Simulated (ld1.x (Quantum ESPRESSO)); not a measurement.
# Rb: generating and testing an ultrasoft potential

Aim: build the potential from the settings below, then test how well it stands in for the atom: other configurations, scattering, ghost states and the plane-wave cutoff that it needs.

Program: ld1.x (Quantum ESPRESSO) 7.5. Reference atom: PBE, scalar-relativistic, spherical and spin-unpolarised. All values are calculated.

## Step 1: Settings

Typed settings, in words:

| Property | Result |
| --- | --- |
| element | rubidium (Rb, Z = 37) |
| type | ultrasoft |
| frozen core | [Ar] 3d10 |
| valence charge | 9 |
| reference configuration | 4s2 4p6 5s1 5p0 |
| partial waves | 4s (bound): rcut 2.20, rcutus 2.75 bohr; 5s (bound): rcut 2.20, rcutus 2.75 bohr; 4p (bound): rcut 3.05, rcutus 3.20 bohr; 5p (bound, empty): rcut 3.05, rcutus 3.20 bohr; 4d channel at 0.4 Ry: rcut 2.55, rcutus 3.10 bohr; 4d channel at 1.4 Ry: rcut 2.55, rcutus 3.10 bohr |
| local potential | all-electron potential smoothed inside 2.25 bohr (lloc = -1) |
| core correction | not asked for |
| augmentation charge | built from norm-conserving waves at rcut, not smoothed further |

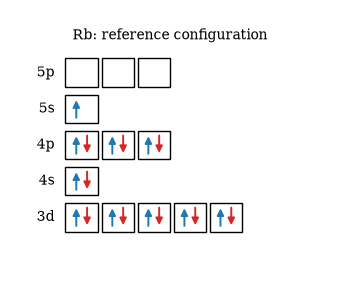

The outer shells as boxes. The arrows follow Hund's rule for the drawing; the calculation itself is spin-unpolarised.

An earlier all-electron run gives the scale for the radii.

All-electron outer shells of the reference configuration (PBE, scalar-relativistic, ld1.x):

| shell | level (eV) | outermost node (bohr) | outermost maximum (bohr) |
| --- | --- | --- | --- |
| 3p | -224.88 | 0.19 | 0.44 |
| 3d | -103.96 | – | 0.39 |
| 4s | -31.89 | 0.62 | 1.25 |
| 4p | -15.96 | 0.64 | 1.42 |
| 5s | -2.23 | 1.79 | 4.38 |
| 5p | -0.75 | 2.21 | 6.21 |

## Step 2: The generation run

Input file Rb.in:

```
 &input
   title='Rb', zed=37., rel=1, dft='PBE', iswitch=3,
   config='[Kr] 4d-2 5s1 5p0',
   nld=3, rlderiv=3.50, eminld=-4.0, emaxld=5.0, deld=0.02
 /
 &inputp
   pseudotype=3, tm=.true., lloc=-1, rcloc=2.25,
   nlcc=.false.,
   file_pseudopw='Rb.UPF', file_wfcaegen='ae.wfc', file_wfcncgen='nc.wfc', file_beta='beta', file_chi='chi', file_wfcusgen='us.wfc'
 /
6
4S  1  0   2.00   0.00  2.20  2.75  0.0
5S  2  0   1.00   0.00  2.20  2.75  0.0
4P  2  1   6.00   0.00  3.05  3.20  0.0
5P  3  1   0.00   0.00  3.05  3.20  0.0
4D  3  2  -2.00   0.40  2.55  3.10  0.0
4D  3  2  -2.00   1.40  2.55  3.10  0.0
 &test
   configts(1)='4s2 4p6 5s1 5p0'
 /
```

Launch:

```console
ld1.x < Rb.in > Rb.out
```

Output in Rb.out (without the banner and most projector matrices):

```text
     Program LD1 v.7.5
     --------------------------- All-electron run ----------------------------

     Rb
     scalar relativistic calculation

     atomic number is 37.00
     dft =PBE   lsd =0 sic =0 latt =0  beta=0.20 tr2=1.0E-14
     Exchange-correlation= PBE
                           (   1   4   3   4   0   0   0)
     mesh =1219 r(mesh) = 100.89517 a.u. xmin = -7.00 dx = 0.01250
     1 Ry =  13.60569312 eV, c = 137.03599908

     n l     nl                  e(Ry)          e(Ha)          e(eV)
     1 0     1S 1( 2.00)     -1104.9653      -552.4827    -15033.8190
     2 0     2S 1( 2.00)      -147.6027       -73.8014     -2008.2376
     2 1     2P 1( 6.00)      -130.8456       -65.4228     -1780.2446
     3 0     3S 1( 2.00)       -21.9027       -10.9513      -298.0010
     3 1     3P 1( 6.00)       -16.5281        -8.2640      -224.8757
     4 0     4S 1( 2.00)        -2.3441        -1.1720       -31.8931
     4 1     4P 1( 6.00)        -1.1733        -0.5867       -15.9639
     3 2     3D 1(10.00)        -7.6412        -3.8206      -103.9637
     5 0     5S 1( 1.00)        -0.1640        -0.0820        -2.2314
     5 1     5P 1( 0.00)        -0.0550        -0.0275        -0.7488

     final scf error:  3.4E-15 reached in  35 iterations

     Etot =   -5962.397269 Ry,   -2981.198635 Ha,  -81122.547526 eV

     Ekin =    6106.474080 Ry,    3053.237040 Ha,   83082.812402 eV
     Encl =  -14369.272565 Ry,   -7184.636283 Ha, -195503.912926 eV
     Eh   =    2501.730071 Ry,    1250.865036 Ha,   34037.771627 eV
     Exc  =    -201.328856 Ry,    -100.664428 Ha,   -2739.218628 eV

     normalization and overlap integrals

     s(1S/1S) =  1.000000  <r> =   0.0403  <r2> =    0.0022  r(max) =   0.0264
     s(2S/2S) =  1.000000  <r> =   0.1778  <r2> =    0.0373  r(max) =   0.1498
     s(2P/2P) =  1.000000  <r> =   0.1551  <r2> =    0.0294  r(max) =   0.1196
     s(3S/3S) =  1.000000  <r> =   0.5106  <r2> =    0.2994  r(max) =   0.4500
     s(3P/3P) =  1.000000  <r> =   0.5188  <r2> =    0.3145  r(max) =   0.4444
     s(4S/4S) =  1.000000  <r> =   1.4556  <r2> =    2.4173  r(max) =   1.2543
     s(4P/4P) =  1.000000  <r> =   1.7265  <r2> =    3.4651  r(max) =   1.4213
     s(3D/3D) =  1.000000  <r> =   0.5253  <r2> =    0.3382  r(max) =   0.3922
     s(5S/5S) =  1.000000  <r> =   5.2464  <r2> =   31.6785  r(max) =   4.3780
     s(5P/5P) =  1.000000  <r> =   7.6044  <r2> =   66.9191  r(max) =   6.2126

     ------------------------ End of All-electron run ------------------------

     --------------------- Generating US pseudopotential ---------------------

      Generating local potential from pseudized AE potential:
      Matching radius rcloc =   2.2500

      Local pseudo, rcloc= 2.257 Estimated cut-off energy=     4.91 Ry

      Wfc   4S  rcut= 2.201  Using Troullier-Martins method
      Wfc-us  4S rcutus= 2.757  Estimated cut-off energy=     7.41 Ry

      Wfc   5S  rcut= 2.201  Using Troullier-Martins method
      Wfc-us  5S rcutus= 2.757  Estimated cut-off energy=    15.21 Ry

      Wfc   4P  rcut= 3.047  Using Troullier-Martins method
      Wfc-us  4P rcutus= 3.203  Estimated cut-off energy=     8.40 Ry

      Wfc   5P  rcut= 3.047  Using Troullier-Martins method
      Wfc-us  5P rcutus= 3.203  Estimated cut-off energy=    15.85 Ry

      Wfc   4D  rcut= 2.558  Using Troullier-Martins method
      Wfc-us  4D rcutus= 3.124  Estimated cut-off energy=    12.35 Ry

      Wfc   4D  rcut= 2.558  Using Troullier-Martins method
      Wfc-us  4D rcutus= 3.124  Estimated cut-off energy=    20.83 Ry

     ------------------- End of pseudopotential generation -------------------

     [... the all-electron block is printed once more ...]


     Computing logarithmic derivative in   3.51786

       Warning: n=1, l=0 expected 0 nodes, found 1
       Setting wfc to zero for this iteration
       (This warning will only be printed once per wavefunction)

       Warning: n=2, l=1 expected 0 nodes, found 1
       Setting wfc to zero for this iteration
       (This warning will only be printed once per wavefunction)

       Zero norm: self consistency problem; state:  2 (l=  1, j=0.0)
       Zero norm: self consistency problem; state:  2 (l=  1, j=0.0)
     Computing logarithmic derivative in   3.51786
     Computing the partial wave expansion
     R is outside the sphere for l=    0 j= 0.00
     R is outside the sphere for l=    0 j= 0.00
     R is outside the sphere for l=    1 j= 0.00
     R is outside the sphere for l=    1 j= 0.00
     R is outside the sphere for l=    2 j= 0.00
     R is outside the sphere for l=    2 j= 0.00

     ---------------------- Testing the pseudopotential ----------------------

     Rb
     scalar relativistic calculation

     atomic number is 37.00   valence charge is  9.00
     dft =PBE   lsd =0 sic =0 latt =0  beta=0.20 tr2=1.0E-14
     mesh =1219 r(mesh) = 100.89517 xmin = -7.00 dx = 0.01250

     n l     nl             e AE (Ry)        e PS (Ry)    De AE-PS (Ry)
     1 0     4S   1( 2.00)       -2.34410       -2.41789        0.07379  !
     2 1     4P   1( 6.00)       -1.17332       -1.24047        0.06715  !
     2 0     5S   1( 1.00)       -0.16400       -0.14900       -0.01501  !
     3 1     5P   1( 0.00)       -0.05503       -0.06132        0.00629  !

     eps = 2.4E-15  iter = 36

     Etot =   -5962.397269 Ry,   -2981.198635 Ha,  -81122.547526 eV
     Etotps =   -48.500813 Ry,     -24.250406 Ha,    -659.887173 eV

     Ekin =       7.265895 Ry,       3.632948 Ha,      98.857540 eV
     Encl =     -94.360774 Ry,     -47.180387 Ha,   -1283.843737 eV
     Ehrt =      38.212025 Ry,      19.106012 Ha,     519.901084 eV
     Ecxc =      -7.214025 Ry,      -3.607012 Ha,     -98.151808 eV
     Epseu=       7.596066 Ry,       3.798033 Ha,     103.349748 eV

     ---------------------- End of pseudopotential test ----------------------
```

Run time: 1.8 s. Hardware: 1 thread of Neoverse-V1, shared host. This counts the later configuration tests of the new file too.

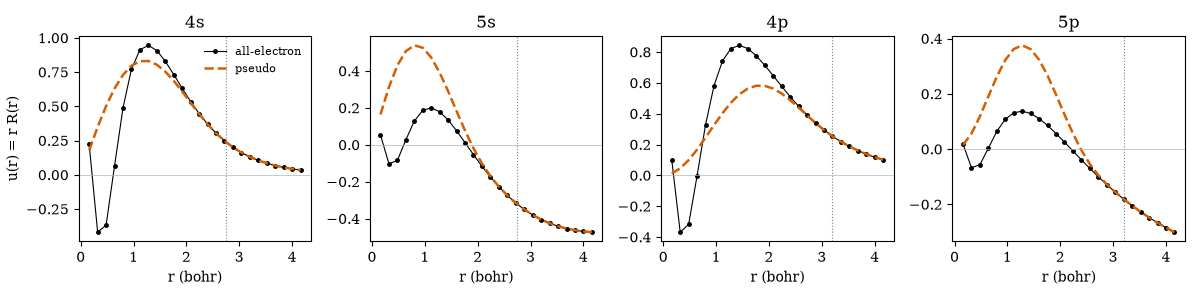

All-electron and pseudo partial waves (4s, 5s, 4p, 5p), with the matching radii dotted. The curves join 26 sampled radii, too few to resolve the innermost nodes.

## Step 3: Transferability test

Input file Rb.test.in:

```
 &input
   title='Rb', zed=37., rel=1, dft='PBE', iswitch=2,
   config='[Kr] 4d-2 5s1 5p0'
 /
 &test
   file_pseudo='Rb.UPF', nconf=6,
   configts(1)='4s2 4p6 5s1 5p0',
   configts(2)='4s2 4p6 5s0 5p0',
   configts(3)='4s2 4p6 5s0.5 5p0',
   configts(4)='4s2 4p6 5s0 5p1',
   configts(5)='4s2 4p5 5s1 5p0',
   configts(6)='4s1 4p6 5s1 5p0'
 /
```

Launch:

```console
ld1.x < Rb.test.in > Rb.test.out
```

Rb.test.out, the pseudopotential blocks, each with the warnings that came before it:

```text
     Warning: n=1, l=0 expected 0 nodes, found 1
     Warning: n=2, l=1 expected 0 nodes, found 1
     ---------------------- Testing the pseudopotential ----------------------

     Rb
     scalar relativistic calculation

     atomic number is 37.00   valence charge is  9.00
     dft =PBE   lsd =0 sic =0 latt =0  beta=0.20 tr2=1.0E-14
     mesh =1219 r(mesh) = 100.89517 xmin = -7.00 dx = 0.01250

     n l     nl             e AE (Ry)        e PS (Ry)    De AE-PS (Ry)
     1 0     4S   1( 2.00)       -2.34410       -2.41789        0.07379  !
     2 1     4P   1( 6.00)       -1.17332       -1.24047        0.06715  !
     2 0     5S   1( 1.00)       -0.16400       -0.14900       -0.01501  !
     3 1     5P   1( 0.00)       -0.05503       -0.06132        0.00629  !

     eps = 2.4E-15  iter = 36

     Etot =   -5962.397269 Ry,   -2981.198635 Ha,  -81122.547526 eV
     Etotps =   -48.500813 Ry,     -24.250406 Ha,    -659.887173 eV

     Ekin =       7.265895 Ry,       3.632948 Ha,      98.857540 eV
     Encl =     -94.360774 Ry,     -47.180387 Ha,   -1283.843737 eV
     Ehrt =      38.212025 Ry,      19.106012 Ha,     519.901084 eV
     Ecxc =      -7.214025 Ry,      -3.607012 Ha,     -98.151808 eV
     Epseu=       7.596066 Ry,       3.798033 Ha,     103.349748 eV

     ---------------------- End of pseudopotential test ----------------------

     ---------------------- Testing the pseudopotential ----------------------

     Rb
     [...]
     n l     nl             e AE (Ry)        e PS (Ry)    De AE-PS (Ry)
     1 0     4S   1( 2.00)       -2.76580       -2.79035        0.02455  !
     2 1     4P   1( 6.00)       -1.59127       -1.61030        0.01902  !
     2 0     5S   1( 0.00)       -0.44447       -0.36906       -0.07541  !
     3 1     5P   1( 0.00)       -0.26435       -0.22632       -0.03803  !

     eps = 9.5E-15  iter = 20

     Etot =   -5962.091956 Ry,   -2981.045978 Ha,  -81118.393519 eV
     Etotps =   -48.233677 Ry,     -24.116838 Ha,    -656.252606 eV
     dEtot_ae =       0.305314 Ry
     dEtot_ps =       0.267136 Ry,   Delta E=       0.038178 Ry

     [...]
     ---------------------- End of pseudopotential test ----------------------

     ---------------------- Testing the pseudopotential ----------------------

     Rb
     [...]
     n l     nl             e AE (Ry)        e PS (Ry)    De AE-PS (Ry)
     1 0     4S   1( 2.00)       -2.53975       -2.59116        0.05141  !
     2 1     4P   1( 6.00)       -1.36772       -1.41297        0.04525  !
     2 0     5S   1( 0.50)       -0.30291       -0.26664       -0.03627  !
     3 1     5P   1( 0.00)       -0.16522       -0.15808       -0.00714  !

     eps = 6.0E-15  iter = 19

     Etot =   -5962.281266 Ry,   -2981.140633 Ha,  -81120.969215 eV
     Etotps =   -48.397123 Ry,     -24.198562 Ha,    -658.476408 eV
     dEtot_ae =       0.116004 Ry
     dEtot_ps =       0.103689 Ry,   Delta E=       0.012314 Ry

     [...]
     ---------------------- End of pseudopotential test ----------------------

     ---------------------- Testing the pseudopotential ----------------------

     Rb
     [...]
     n l     nl             e AE (Ry)        e PS (Ry)    De AE-PS (Ry)
     1 0     4S   1( 2.00)       -2.45002       -2.50353        0.05350  !
     2 1     4P   1( 6.00)       -1.27704       -1.32478        0.04774  !
     2 0     5S   1( 0.00)       -0.21400       -0.18408       -0.02992  !
     3 1     5P   1( 1.00)       -0.09887       -0.09519       -0.00368

     eps = 6.8E-15  iter = 26

     Etot =   -5962.285541 Ry,   -2981.142770 Ha,  -81121.027377 eV
     Etotps =   -48.412955 Ry,     -24.206477 Ha,    -658.691807 eV
     dEtot_ae =       0.111729 Ry
     dEtot_ps =       0.087858 Ry,   Delta E=       0.023871 Ry

     [...]
     ---------------------- End of pseudopotential test ----------------------
```

2 tests gave no usable energy difference (4s2 4p5 5s1 5p0; 4s1 4p6 5s1 5p0); the test run stopped with "negative rho".

Energies count from the reference configuration 4s2 4p6 5s1 5p0; the error is all-electron less pseudo.

```tsv
valence configuration	charge	ΔE all-electron (eV)	error AE − PS (meV)
4s2 4p6 5s0 5p0	+1	4.154	+519
4s2 4p6 5s0.5 5p0	+0.5	1.578	+168
4s2 4p6 5s0 5p1	0	1.520	+325
```

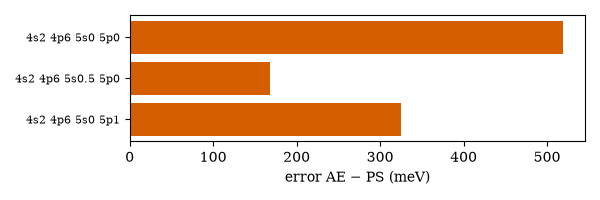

Error of the potential in each test configuration.

## Step 4: Cutoff and ghost test in a Bessel basis

A separate test, outside the generator: the pseudo-atom's Hamiltonian at the reference potential is diagonalised in spherical Bessel functions j_l(qr) that vanish at 20 bohr, with q² up to the cutoff.

No cutoffs are read. The overlap operator is not positive in s, p, d (lowest eigenvalue -12.542), so the test is not defined there. The ghost test is not conclusive.

## Step 5: Summary of results

```
                                       quantity                                             value
                                        cutoffs                                    not determined
                                   bound ghosts                                    not determined
              largest miss of a reference level                                     1004 meV (4s)
                   largest test error (AE − PS)  +519 meV, for 4s2 4p6 5s0 5p0 (2 tests unsolved)
lowest eigenvalue of the overlap (Bessel basis)                                       -12.542 (d)
```

The overlap operator is not positive definite in s, p, d, so a plane-wave run would break down once the basis is large enough. Already in the reference configuration the 4s level is off by 1004 meV. The worst unpolarised test, 4s2 4p6 5s0 5p0, is off by 519 meV on 4.2 eV; by total energies transferability rates as poor. The test run broke off, so later configurations gave nothing; the verdict rests on few tests. No cutoffs are read. Ghosts could not be judged.
